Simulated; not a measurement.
The Np³⁰⁺ ion in the configuration [Xe] 4f7 6s2 (4f5/2: 6, 4f7/2: 1). Method: Dirac Kohn-Sham, PBEsol, spin-unpolarised, spherical densities, finite nucleus; computed with the in-house radial solver.

```
Z 93
configuration [Xe] 4f7 6s2 5d0 6p0 7s0
relativity Dirac
functional pbe_sol,pbe_sol
spin unpolarised
j_filling energy
nucleus finite rms 5.7436 fm
c 137.035999084
```

Wanted: the electron density ρ(r) on a logarithmic scale.

The density falls from 2.9×10⁶ electrons/bohr³ at the inner end (r = 0.00054 bohr) to 0.001 at r = 1.81 bohr, a common measure of the size of an atom or ion. The highest occupied orbital, 6s (⟨r⟩ = 0.963 bohr, −658.7 eV), is also the most diffuse and sets the fall-off far out: over the last part drawn ln ρ falls by 9.9 per bohr, against 2√(−2ε) = 14 for the pure exponential. The steps in the slope mark the shells; the radial density has its minima at 0.018, 0.073 and 0.21 bohr.

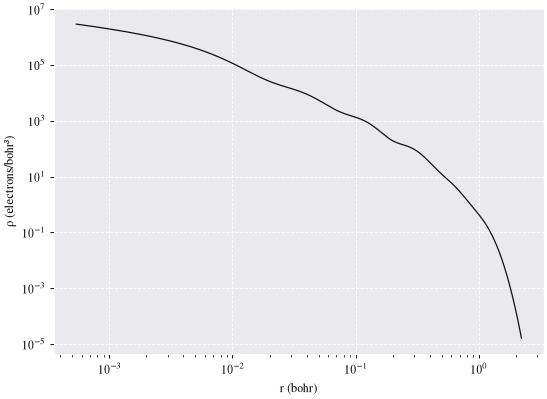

Run time: the run behind this took 0.21 s of wall time on one thread (processor not recorded).
